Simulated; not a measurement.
Run report: MgH$_{8}$Cl$_{2}$O$_{4}$, geometry relaxation (part 2 of 2)

MgH$_{8}$Cl$_{2}$O$_{4}$ (disordered cell, 15 atoms in the cell); DFT PBE-D3(BJ), scalar-relativistic, plane waves, PAW, no spin polarisation; cutoff 420 eV, 1×1×1 k-mesh, Fermi–Dirac smearing of 0.05 eV. The run did not end well. It belongs to a series of runs on one base structure; here: start relaxed.

Geometry of the input (Å; fractional positions):
```
5.5113  0.0000  0.0000
0.0000  5.5113  0.0000
0.0000  0.0000  5.5113
O  0.8182  0.7477  0.8762
H  0.9409  0.6506  0.7963
H  0.7656  0.6476  1.0107
O  0.0351  0.1398  0.5016
H  0.0731  0.2832  0.4073
H  0.0255  0.0115  0.3819
O  0.5038  0.8032  0.3055
H  0.3365  0.7877  0.2542
H  0.4946  0.8051  0.4810
O  0.5967  0.3948  0.6779
H  0.7251  0.4040  0.7976
H  0.4843  0.5209  0.7263
Mg 0.5462  0.3137  0.2123
Cl 0.2932  0.9461  0.9214
Cl 0.0113  0.6509  0.3856
```

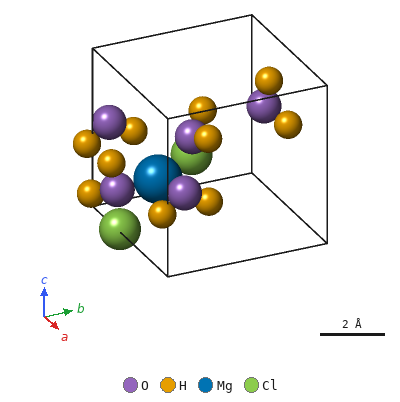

*The geometry at step 9 of the log (spheres-only view of the cell of the calculation, seen at an oblique angle).*

```
Step failed. What follows is not a result of the run: it is the report of the last solve that finished, which converged after 8 SCF iterations.
Free energy (F): -6487.428419 eV
Harris-Foulkes:  -6487.428419 eV  (|F-HF|=9.47e-9)
Internal energy: -6487.428419 eV  (E = F + TS)
E sigma→0 (E₀):  -6487.428419 eV
Fermi energy:    2.471159 eV
--- Per-component energies (eV) ---
  E_band       = -698.543834
  E_kinetic    = 1214.190046
  E_local      = -4910.486411  (includes V_loc(G=0)·N_el)
  E_nonlocal   = 358.444280
  E_hartree    = 1780.866619
  E_xc         = -608.948807
  E_vxc        = -749.050104  (∫ρ·V_xc dr)
  E_paw        = -2250.723296  (= ΣΔE_a)
  E_vpaw       = -173.377542  (= ΣTr[D̂ρ^β])
  E_aug_tail   = 0.000892  (compensation charges beyond the density's cutoff)
  E_ewald      = -2069.666885
  E_disp       = -1.104858  (pairwise vdW)
  E_smearing   = -0.000000  (= −TS)
  E_closure    = -0.000000  (closes the sum)
  Σ components = -6487.428419   (vs F -6487.428419, Δ=0.00e0)
--- Forces (eV/Å), atoms counted from 1 ---
  atom   1  O      0.05063889     0.08457625    -0.00631374
  atom   2  H     -0.05779386    -0.05947491    -0.07549820
  atom   3  H      0.03653394    -0.05684000    -0.02088246
  atom   4  O      0.01700097     0.14045376    -0.17446182
  atom   5  H     -0.02646737    -0.10427550     0.12898009
  atom   6  H      0.01884279    -0.00628974     0.04750292
  atom   7  O     -0.03357592    -0.00560507     0.02249034
  atom   8  H     -0.00929083     0.01927552     0.01219728
  atom   9  H     -0.05938387     0.01484423    -0.02352475
  atom  10  O     -0.16794755    -0.15037717     0.56124332
  atom  11  H     -0.10518251     0.08639630    -0.00209564
  atom  12  H      0.31856803    -0.06012146    -0.63879492
  atom  13  Mg    -0.02114914     0.12598861     0.04223895
  atom  14  Cl     0.02368148    -0.07297804     0.07413033
  atom  15  Cl     0.01550482     0.04447090     0.05274584
  max |Σ_I F_I| component: 4.37e-5 eV/Å
End of that report.
Error: geometry relaxation did not converge after 15 steps: max|allowed force component| = 6.39e-1 eV/Å (threshold 3.0e-1). Raise `relax.max_steps` over both its present limit and 15, loosen `relax.f_tol`, or start from a geometry closer to equilibrium. Where this run's directory can be resumed (`checkpoint.write`), a resume goes on for up to `relax.max_steps` more
```

**Trajectory as extended XYZ (Å, eV, eV/Å), 14 of the 15 frames kept, from step=1 to step=15**
```
15
Lattice="5.5113 0.0000 0.0000 0.0000 5.5113 0.0000 0.0000 0.0000 5.5113" Properties=species:S:1:pos:R:3:forces:R:3 step=1 energy=-6480.27879
O     4.5092    4.1209    4.8290   -0.9770  -0.1384   0.2932
H     5.1855    3.5854    4.3887    0.6515   0.3364  -0.4195
H     4.2192    3.5690    5.5703    0.2821   0.9888   0.5348
O     0.1932    0.7707    2.7645    0.0974   0.8928   0.1413
H     0.4028    1.5607    2.2447   -0.1949   0.0601   0.3886
H     0.1407    0.0634    2.1048    0.0342  -0.2506  -0.0260
O     2.7768    4.4267    1.6836    1.5630  -0.4100   0.5815
H     1.8543    4.3410    1.4011   -0.6253   0.2537  -0.4194
H     2.7257    4.4370    2.6508    0.2343   0.0478   0.7794
O     3.2885    2.1756    3.7362   -1.2174  -1.1550  -0.5488
H     3.9960    2.2264    4.3958    0.5088   0.0090  -0.8752
H     2.6692    2.8709    4.0029   -0.1586   0.4993   0.0092
Mg    3.0103    1.7288    1.1701   -0.5169  -0.7442   0.9770
Cl    1.6161    5.2140    5.0781    0.2968   1.8590  -0.2153
Cl    0.0624    3.5875    2.1253    0.0198  -2.2480  -1.1999
15
Lattice="5.5113 0.0000 0.0000 0.0000 5.5113 0.0000 0.0000 0.0000 5.5113" Properties=species:S:1:pos:R:3:forces:R:3 step=2 energy=-6481.71538
O     4.4518    4.1230    4.8011   -0.4555  -0.6495  -0.0602
H     5.2002    3.6347    4.3922    0.1408   0.5903   0.0281
H     4.2602    3.6363    5.6262    0.4592   0.9181   0.2054
O     0.1893    0.7809    2.7773   -0.0743  -0.6296   0.1634
H     0.3940    1.5652    2.2560   -0.1285   0.2979   0.0790
H     0.1486    0.0547    2.1254    0.0074   0.0143   0.2596
O     2.8252    4.3866    1.7220    0.2604  -0.1246   0.4160
H     1.8904    4.3755    1.3986    0.2096   0.2787  -0.2019
H     2.7437    4.4385    2.6927    0.1967  -0.0079   0.3712
O     3.1863    2.0971    3.7409   -0.3950  -0.1662   0.0235
H     4.0147    2.2182    4.2752   -0.4490  -0.0562  -1.3380
H     2.6675    2.8961    3.9881    0.2580  -0.1672  -0.2052
Mg    2.9598    1.6597    1.2620   -0.4629  -0.6215   0.8545
Cl    1.6490    5.3834    5.0744    0.3536   1.4676   0.6586
Cl    0.0692    3.4279    2.0138    0.0795  -1.1445  -1.2540
15
Lattice="5.5113 0.0000 0.0000 0.0000 5.5113 0.0000 0.0000 0.0000 5.5113" Properties=species:S:1:pos:R:3:forces:R:3 step=3 energy=-6482.85538
O     4.3913    4.0919    4.7471    0.2707  -1.0884   0.4217
H     5.2344    3.6870    4.4022   -0.5125   0.7870   0.2534
H     4.3222    3.7128    5.6690    0.4429   0.9972  -0.6151
O     0.1880    0.7454    2.7965   -0.0787  -0.7864   0.3091
H     0.3691    1.5482    2.2839   -0.1614   0.1646   0.0707
H     0.1441    0.0292    2.1354   -0.0259  -0.0482   0.1786
O     2.8562    4.3778    1.7671   -0.2640   0.0792   0.4222
H     1.9256    4.4064    1.4016    0.5869   0.2517  -0.0039
H     2.7462    4.4351    2.7375    0.1821  -0.0130   0.1435
O     3.1264    2.0592    3.7008    0.2014   0.3858  -0.1075
H     4.0157    2.2116    4.1480   -0.9279  -0.1786  -1.2553
H     2.6695    2.9000    3.9615    0.3213  -0.5891  -0.3351
Mg    2.9101    1.6023    1.3547   -0.4367  -0.5034   0.8290
Cl    1.6704    5.5511    5.1684    0.2388   1.2106   0.8881
Cl    0.0807    3.3199    1.8721    0.1632  -0.6699  -1.1995
15
Lattice="5.5113 0.0000 0.0000 0.0000 5.5113 0.0000 0.0000 0.0000 5.5113" Properties=species:S:1:pos:R:3:forces:R:3 step=4 energy=-6483.83896
O     4.3504    4.0603    4.7132    0.6802  -1.0048   0.7342
H     5.2462    3.7403    4.4098   -0.7652   0.7178   0.1482
H     4.3760    3.7795    5.6833    0.1563   0.8103  -0.9851
O     0.1854    0.6980    2.8232   -0.0293  -0.4295   0.3370
H     0.3422    1.5217    2.3167   -0.2420  -0.0529   0.1508
H     0.1359   -0.0028    2.1496   -0.0527  -0.1710   0.0367
O     2.8809    4.3950    1.8101   -0.1879   0.1801   0.4016
H     1.9648    4.4404    1.4121    0.5392   0.2067   0.1002
H     2.7509    4.4367    2.7769    0.1480   0.0038   0.1367
O     3.1064    2.0454    3.6044    0.1275   0.3082  -0.3043
H     3.9910    2.1935    4.0424   -0.5326  -0.2254  -0.9280
H     2.6631    2.8684    3.9218    0.1061  -0.5546  -0.3648
Mg    2.8614    1.5580    1.4623   -0.3623  -0.3640   0.7683
Cl    1.6862    5.7009    5.2892    0.0936   1.0622   0.6737
Cl    0.1091    3.2425    1.7309    0.3214  -0.4878  -0.9060
15
Lattice="5.5113 0.0000 0.0000 0.0000 5.5113 0.0000 0.0000 0.0000 5.5113" Properties=species:S:1:pos:R:3:forces:R:3 step=5 energy=-6484.62472
O     4.3198    4.0317    4.6921    0.5059  -0.6868   0.5720
H     5.2340    3.7955    4.4027   -0.4948   0.5145  -0.1107
H     4.4150    3.8230    5.6691   -0.1203   0.5263  -0.7349
O     0.1776    0.6467    2.8564   -0.0343  -0.1260   0.2403
H     0.3026    1.4885    2.3540   -0.2565  -0.1969   0.1690
H     0.1214   -0.0401    2.1677   -0.0675  -0.1872  -0.0032
O     2.9142    4.4434    1.8632    0.0687   0.2690   0.3005
H     2.0172    4.4831    1.4338    0.3243   0.1310   0.1373
H     2.7624    4.4432    2.8252    0.1059   0.0545   0.1831
O     3.0965    2.0258    3.4958    0.0004   0.3355   0.1080
H     3.9696    2.1678    3.9280    0.0344  -0.2473  -0.5013
H     2.6479    2.8135    3.8699   -0.1292  -0.4222  -0.2536
Mg    2.8126    1.5264    1.5830   -0.3523  -0.4110   0.1106
Cl    1.6879    5.8573    5.4055   -0.0498   0.7558   0.2499
Cl    0.1710    3.1721    1.5996    0.4650  -0.3094  -0.4669
15
Lattice="5.5113 0.0000 0.0000 0.0000 5.5113 0.0000 0.0000 0.0000 5.5113" Properties=species:S:1:pos:R:3:forces:R:3 step=6 energy=-6485.14563
O     4.2972    3.9942    4.6744    0.7405  -0.5397   0.5605
H     5.2189    3.8770    4.3405   -0.5690   0.4036  -0.0982
H     4.4819    3.8575    5.6504   -0.2673   0.3238  -0.7269
O     0.1174    0.6116    2.8504   -0.0950  -0.0354   0.1240
H     0.2860    1.4389    2.3308   -0.3796  -0.2251   0.1541
H     0.0152   -0.0846    2.1730   -0.0106  -0.0793   0.0366
O     3.0209    4.5928    1.9425   -0.1201   0.5212   0.1596
H     2.1230    4.5179    1.5124    0.3187   0.0364   0.1468
H     2.8741    4.5549    2.9059    0.1668  -0.0136   0.2241
O     3.0520    1.9796    3.4699    0.1634   0.5484   0.2606
H     3.9440    2.1311    3.8563    0.0533  -0.2219  -0.3554
H     2.5947    2.7410    3.8810   -0.1729  -0.3546  -0.2097
Mg    2.6899    1.4828    1.6134   -0.5555  -0.6961  -0.1142
Cl    1.6041    5.8559    5.4342    0.0128   0.4424   0.0101
Cl    0.3305    3.1273    1.5108    0.7132  -0.1115  -0.1720
15
Lattice="5.5113 0.0000 0.0000 0.0000 5.5113 0.0000 0.0000 0.0000 5.5113" Properties=species:S:1:pos:R:3:forces:R:3 step=7 energy=-6485.67781
O     4.2867    3.9344    4.6696    1.2825  -0.2046   0.3903
H     5.2109    3.9729    4.3015   -0.9277   0.2601   0.0693
H     4.5291    3.8886    5.6368   -0.3635   0.1053  -0.6354
O     0.0422    0.5874    2.8679    0.0155   0.0073  -0.1496
H     0.2120    1.4080    2.3369   -0.3251  -0.1452   0.1079
H    -0.0069   -0.1261    2.1976   -0.0787   0.0499   0.0872
O     3.0803    4.7604    2.0121   -0.9075   0.2925   0.2272
H     2.1991    4.5387    1.5646    0.7212  -0.0678   0.2656
H     2.9356    4.5851    2.9731    0.3833   0.1995  -0.2165
O     3.0396    1.9717    3.4316    0.1453   0.5419   0.1036
H     3.9476    2.1213    3.7729    0.0024  -0.1428  -0.1387
H     2.5650    2.7026    3.8708   -0.1109  -0.3061  -0.0908
Mg    2.5563    1.3834    1.6351   -0.5051  -0.5968   0.1172
Cl    1.5394    5.8476    5.4169    0.0170   0.0629  -0.2513
Cl    0.5128    3.1020    1.4585    0.6499  -0.0570   0.1138
15
Lattice="5.5113 0.0000 0.0000 0.0000 5.5113 0.0000 0.0000 0.0000 5.5113" Properties=species:S:1:pos:R:3:forces:R:3 step=9 energy=-6486.37060
O     4.3737    3.8626    4.6343    1.7225   0.8982  -0.4647
H     5.2171    4.2993    4.2644   -1.4233  -0.5660   0.5288
H     4.5817    3.9371    5.5913   -0.1922  -0.1488  -0.2110
O     0.0555    0.5486    2.8342    0.0796   0.2332  -0.8978
H     0.0106    1.4134    2.3283   -0.0740  -0.3480   0.3657
H    -0.1454   -0.1235    2.1388    0.0064   0.2219   0.3178
O     3.1158    4.8939    2.1015   -1.1063  -0.8359   0.1618
H     2.3165    4.3621    1.7179    1.0411   0.3450   0.5393
H     3.1395    4.6798    3.0756    0.2292   0.1328  -0.4646
O     3.0283    2.0183    3.3501   -0.0003   0.3106   0.0474
H     3.9457    2.1323    3.6682   -0.0563   0.1121   0.1413
H     2.5040    2.6275    3.9066    0.1253  -0.3064  -0.1950
Mg    2.2868    1.1868    1.7174   -0.6942  -0.0823   0.3544
Cl    1.4918    5.7556    5.3274    0.1745  -0.0043  -0.2196
Cl    0.7282    3.0843    1.4898    0.1678   0.0376  -0.0037
15
Lattice="5.5113 0.0000 0.0000 0.0000 5.5113 0.0000 0.0000 0.0000 5.5113" Properties=species:S:1:pos:R:3:forces:R:3 step=10 energy=-6486.68008
O     4.4140    3.8964    4.5871    1.5138   0.8551  -0.2872
H     5.2405    4.3921    4.2692   -1.1886  -0.5895   0.4484
H     4.5860    3.9137    5.5554   -0.1688  -0.1238  -0.3108
O     0.1018    0.5503    2.7908   -0.0702   0.4299  -1.2481
H    -0.0426    1.4351    2.3197   -0.0527  -0.5156   0.5154
H    -0.1903   -0.1013    2.1008    0.0704   0.2337   0.4675
O     3.1096    4.8710    2.1392   -0.6523  -0.4669   0.1678
H     2.3630    4.2675    1.7915    0.7391   0.2877   0.4136
H     3.2198    4.6691    3.1079    0.0892  -0.0153  -0.3446
O     3.0103    2.0450    3.3376    0.0047   0.2960   0.0611
H     3.9331    2.1669    3.6387   -0.1131   0.1598   0.1428
H     2.4844    2.6070    3.9430    0.1612  -0.3363  -0.2196
Mg    2.1302    1.1158    1.8094   -0.5051  -0.2747   0.3031
Cl    1.5521    5.7546    5.2829    0.1521   0.0134  -0.0354
Cl    0.7378    3.0948    1.4726    0.0206   0.0465  -0.0739
15
Lattice="5.5113 0.0000 0.0000 0.0000 5.5113 0.0000 0.0000 0.0000 5.5113" Properties=species:S:1:pos:R:3:forces:R:3 step=11 energy=-6486.92728
O     4.4763    3.9274    4.5330    0.6540   0.3993   0.1716
H     5.2741    4.4628    4.2883   -0.3893  -0.2236   0.1797
H     4.5832    3.8924    5.5137   -0.0966  -0.0845  -0.4919
O     0.1478    0.5717    2.7237   -0.8623   0.3294  -0.9856
H    -0.1128    1.4599    2.3029    0.1275  -0.5501   0.4922
H    -0.2353   -0.0807    2.0771    0.1491   0.1867   0.5224
O     3.1029    4.8571    2.1842   -0.2460  -0.1340   0.1504
H     2.4242    4.1980    1.8461    0.3638   0.0741   0.2047
H     3.2737    4.6398    3.1372    0.0868  -0.0930  -0.1483
O     3.0013    2.0869    3.3127   -0.1033   0.2171   0.1281
H     3.9201    2.2109    3.6261   -0.1027   0.1759   0.0967
H     2.4642    2.5663    3.9783    0.1384  -0.3399  -0.2240
Mg    1.9892    1.0312    1.9140    0.1477  -0.0538  -0.0055
Cl    1.6038    5.7553    5.2748    0.1546   0.0491  -0.0333
Cl    0.7370    3.0990    1.4339   -0.0208   0.0474  -0.0573
15
Lattice="5.5113 0.0000 0.0000 0.0000 5.5113 0.0000 0.0000 0.0000 5.5113" Properties=species:S:1:pos:R:3:forces:R:3 step=12 energy=-6487.10909
O     4.5882    3.9732    4.4532    0.4919   0.2662   0.5549
H     5.3616    4.5886    4.3533   -0.3557  -0.3293   0.0449
H     4.6065    3.8113    5.4319    0.0171   0.0453  -0.6866
O     0.0278    0.5884    2.6995   -0.0312   0.2537  -0.5686
H    -0.2145    1.4647    2.2802    0.0723  -0.2059   0.2452
H    -0.3694   -0.0774    2.0928   -0.0861  -0.0676   0.2485
O     3.1255    4.8416    2.2308   -0.4033  -0.1353  -0.0675
H     2.4988    4.1243    1.9223    0.2873   0.1519   0.1313
H     3.3647    4.6197    3.1667    0.0828  -0.0738   0.0139
O     2.9565    2.1427    3.2787   -0.4989   0.4834   0.9069
H     3.8695    2.3270    3.5860   -0.0866   0.1338   0.0255
H     2.3871    2.4085    4.0621    0.5855  -0.5905  -0.8718
Mg    1.9380    0.9775    1.9465    0.0757  -0.0396   0.0107
Cl    1.7632    5.7969    5.2266   -0.1039   0.0014   0.1400
Cl    0.7463    3.0911    1.4153   -0.0471   0.1061  -0.1274
15
Lattice="5.5113 0.0000 0.0000 0.0000 5.5113 0.0000 0.0000 0.0000 5.5113" Properties=species:S:1:pos:R:3:forces:R:3 step=13 energy=-6487.23717
O     4.6523    3.9624    4.3862    0.1983   0.1913   0.2424
H     5.4124    4.5838    4.2758   -0.1652  -0.2024   0.0363
H     4.6892    3.7954    5.3572    0.0401  -0.0316  -0.3702
O     0.0024    0.6336    2.6656   -0.0902   0.0035  -0.3804
H    -0.2123    1.5056    2.2320   -0.0008  -0.0625   0.1468
H    -0.4725   -0.0386    2.1230    0.0680   0.0627   0.1877
O     3.1001    4.8430    2.2732   -0.1200  -0.1550  -0.0018
H     2.5192    4.0940    1.9658    0.0966   0.1318   0.0539
H     3.3932    4.6118    3.1937   -0.0175  -0.0092   0.0149
O     2.9209    2.1370    3.3468   -0.0358   0.3410   0.4761
H     3.8296    2.4515    3.5731   -0.2679   0.0515   0.0503
H     2.3912    2.2487    4.1822    0.3223  -0.4416  -0.4991
Mg    1.9308    0.9739    1.9774   -0.0226   0.0020  -0.0127
Cl    1.7245    5.7829    5.2493    0.0305   0.0475   0.0599
Cl    0.7687    3.0930    1.3447   -0.0362   0.0709  -0.0037
15
Lattice="5.5113 0.0000 0.0000 0.0000 5.5113 0.0000 0.0000 0.0000 5.5113" Properties=species:S:1:pos:R:3:forces:R:3 step=14 energy=-6487.33855
O     4.6531    3.9855    4.3659    0.1497   0.0397   0.2111
H     5.4344    4.5755    4.2710   -0.0830  -0.0776  -0.0665
H     4.7230    3.7435    5.3158    0.0242  -0.0170  -0.1527
O     0.0126    0.6377    2.6396   -0.0503   0.0776  -0.2203
H    -0.2244    1.5179    2.2392   -0.0100  -0.0871   0.1457
H    -0.4893   -0.0293    2.1208    0.0464   0.0043   0.1187
O     3.0888    4.8501    2.2890   -0.0324   0.0010   0.0186
H     2.5143    4.1022    1.9789    0.0073   0.0506   0.0357
H     3.3783    4.6186    3.2111   -0.0268   0.0166  -0.0344
O     2.9001    2.1832    3.3432   -0.3306  -0.0075   0.8219
H     3.7940    2.5263    3.5779   -0.1338   0.0776   0.0263
H     2.4189    2.0586    4.2275    0.4704  -0.3043  -0.8223
Mg    1.9396    0.9953    1.9661   -0.0578   0.0486   0.0459
Cl    1.7536    5.7946    5.2436    0.0566   0.1374  -0.0092
Cl    0.7528    3.1184    1.3560   -0.0299   0.0401  -0.1186
15
Lattice="5.5113 0.0000 0.0000 0.0000 5.5113 0.0000 0.0000 0.0000 5.5113" Properties=species:S:1:pos:R:3:forces:R:3 step=15 energy=-6487.42842
O     4.6569    3.9884    4.3706    0.0506   0.0846  -0.0063
H     5.4386    4.5692    4.2527   -0.0578  -0.0595  -0.0755
H     4.7585    3.7297    5.3112    0.0365  -0.0568  -0.0209
O     0.0179    0.6405    2.6371    0.0170   0.1405  -0.1745
H    -0.2487    1.5209    2.2605   -0.0265  -0.1043   0.1290
H    -0.4905   -0.0320    2.1343    0.0188  -0.0063   0.0475
O     3.0787    4.8673    2.2945   -0.0336  -0.0056   0.0225
H     2.5039    4.1199    1.9869   -0.0093   0.0193   0.0122
H     3.3723    4.6341    3.2145   -0.0594   0.0148  -0.0235
O     2.8774    2.1929    3.3564   -0.1679  -0.1504   0.5612
H     3.7579    2.5682    3.5901   -0.1052   0.0864  -0.0021
H     2.4711    1.8709    4.2389    0.3186  -0.0601  -0.6388
Mg    1.9328    1.0230    1.9628   -0.0211   0.1260   0.0422
Cl    1.7843    5.8531    5.2299    0.0237  -0.0730   0.0741
Cl    0.7388    3.1320    1.3054    0.0155   0.0445   0.0527
```

**Outcome**

```csv
quantity,value
outcome,not converged
wall time,19 s
peak memory,0.31 GiB
```

The run did not converge: “geometry relaxation did not converge after 15 steps: max|allowed force component| = 6.39e-1 eV/Å (threshold 3.0e-1). Raise `relax.max_steps` over both its present limit and 15, loosen `relax.f_tol`, or start from a geometry closer to equilibrium …” Its last values aren't those of a finished run.

Hardware used: one thread of Arm Neoverse V1. The host was shared, and the program was a development build.
